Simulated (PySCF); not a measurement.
NMR shielding calculation, with input and output: C$_{4}$H$_{7}$FSi

The run: NMR shielding calculation of C$_{4}$H$_{7}$FSi. Method and program: GIAO PBE0/pcSseg-1 NMR shielding, non-relativistic, gas phase (PySCF 2.14.0).

The geometry comes from this level: GFN2-xTB. Figures and captions count atoms from 1; the log counts them from 0 in places.

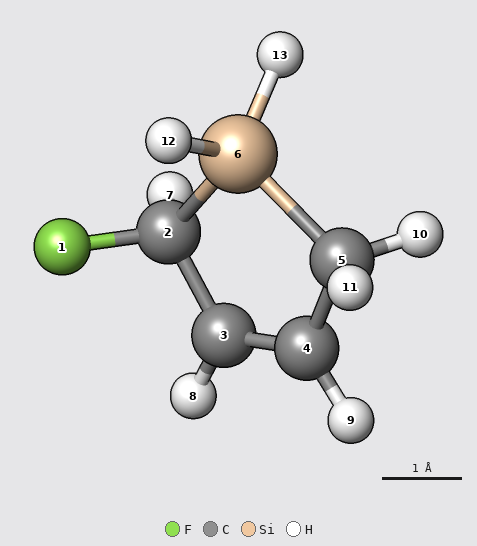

*The input geometry (ball-and-stick view, seen at a tilt; atoms are numbered from 1 in the order of the input).*

## The input
```
{"job": {"kind": "nmr", "xc": "PBE0", "basis": "pcSseg-1"}, "charge": 0, "multiplicity": 1}
F     -2.108537     1.063987     0.760553
C     -1.234355     0.551244    -0.198510
C     -1.033809    -0.918331     0.020468
C      0.203136    -1.368610     0.144611
C      1.351470    -0.406094     0.064809
Si     0.531322     1.313650    -0.056757
H     -1.739395     0.732818    -1.155317
H     -1.907255    -1.549877     0.083639
H      0.422978    -2.416062     0.295102
H      1.968784    -0.643923    -0.803625
H      1.997521    -0.527669     0.935621
H      0.643180     2.116980     1.156960
H      0.900574     2.052373    -1.265282
```

The first line tells a small driver script what to run in PySCF; the rest is the geometry in Å.

Launched with:
```bash
OMP_NUM_THREADS=1 python <driver script> task.json out
```

## The program's output
```
coarse grid: 11400 points
cycle   1  E = -545.4006083398  dE =  6.599e-01  |g| = 5.152e-01  |ddm| = 3.223e+00
cycle   2  E = -545.3758479223  dE =  2.476e-02  |g| = 6.733e-01  |ddm| = 8.631e-01
cycle   3  E = -545.4525708777  dE = -7.672e-02  |g| = 6.113e-02  |ddm| = 4.917e-01
cycle   4  E = -545.4530529962  dE = -4.821e-04  |g| = 3.338e-02  |ddm| = 6.694e-02
cycle   5  E = -545.4533056441  dE = -2.526e-04  |g| = 6.156e-03  |ddm| = 3.144e-02
cycle   6  E = -545.4533111389  dE = -5.495e-06  |g| = 3.591e-03  |ddm| = 7.406e-03
cycle   7  E = -545.4533144342  dE = -3.295e-06  |g| = 3.453e-04  |ddm| = 3.145e-03
final grid: 105968 points
cycle   8  E = -545.4961009078  dE = -2.854e-05  |g| = 7.291e-03  |ddm| = 2.351e-02
cycle   9  E = -545.4960911019  dE =  9.806e-06  |g| = 1.011e-02  |ddm| = 1.406e-02
cycle  10  E = -545.4961138134  dE = -2.271e-05  |g| = 8.924e-04  |ddm| = 7.899e-03
cycle  11  E = -545.4961139383  dE = -1.249e-07  |g| = 2.659e-04  |ddm| = 8.427e-04
cycle  12  E = -545.4961139508  dE = -1.247e-08  |g| = 6.087e-05  |ddm| = 2.438e-04
cycle  13  E = -545.4961139513  dE = -5.316e-10  |g| = 3.824e-05  |ddm| = 7.121e-05
cycle  14  E = -545.4961139516  dE = -3.572e-10  |g| = 3.676e-06  |ddm| = 3.242e-05
```

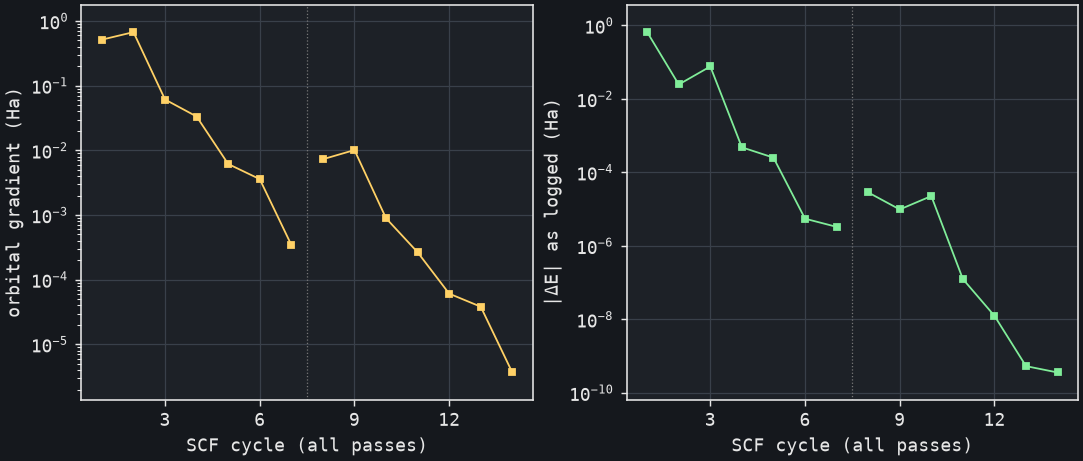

*Convergence of the self-consistent field: orbital gradient and size of the energy change against the SCF cycle. The dotted line marks the change from a coarse to the final integration grid.*

The first 7 cycles use a coarse grid, the final grid takes over at cycle 8, and the field converges after 14 cycles in all.

```
converged SCF energy = -545.4961139516

GIAO shielding tensors (ppm)
atom      isotropic    diamagn.    paramagn.     s11        s22        s33       span
  0 F      405.396     472.978     -67.582    359.658    412.919    443.612     83.954
  1 C       92.253     247.399    -155.146     49.297     80.743    146.721     97.424
  2 C       44.641     255.402    -210.761    -63.283     61.981    135.226    198.510
  3 C       44.139     255.705    -211.566    -63.819     50.966    145.269    209.088
  4 C      170.135     252.591     -82.456    154.717    160.030    195.658     40.941
  5 Si     383.227     879.284    -496.057    345.130    381.325    423.226     78.096
  6 H       25.798      29.340      -3.542     22.867     26.434     28.093      5.226
  7 H       25.194      30.882      -5.688     23.275     25.214     27.093      3.818
  8 H       25.437      30.912      -5.475     23.099     26.155     27.058      3.959
  9 H       30.023      29.902       0.121     25.726     27.335     37.008     11.282
 10 H       29.785      29.813      -0.028     25.414     27.235     36.705     11.291
 11 H       27.360      28.314      -0.953     24.333     25.216     32.532      8.199
 12 H       27.353      28.381      -1.028     24.095     25.083     32.881      8.786
```

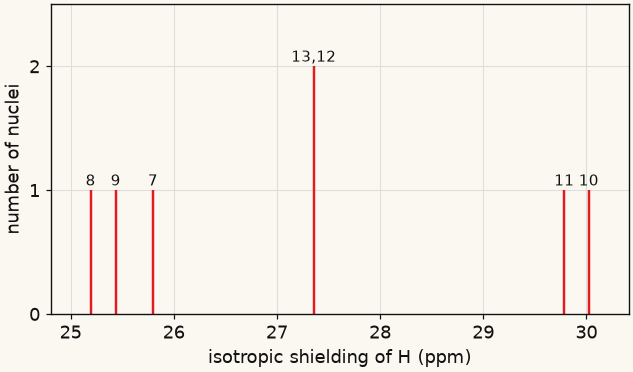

*Isotropic shieldings of the hydrogen nuclei in this fixed geometry, labelled by atom number; shielding grows to the right, so chemical shift grows to the left.*

The least shielded is H8 (25.2 ppm), the most shielded H10 (30.0 ppm).

## Key numbers

```csv
quantity,value
outcome,converged
total energy,−545.496114 hartree
HOMO,−7.52 eV
LUMO,0.05 eV
dipole moment,2.24 D
"isotropic shielding, F",405.4 ppm
"isotropic shielding, C",44.1 to 170.1 ppm
"isotropic shielding, Si",383.2 ppm
"isotropic shielding, H",25.2 to 30.0 ppm
hardware,"1 CPU thread, shared host"
wall time,14 s
peak memory,0.74 GiB
```

Hardware used: one thread of Arm Neoverse V1. The machine was shared with other jobs.
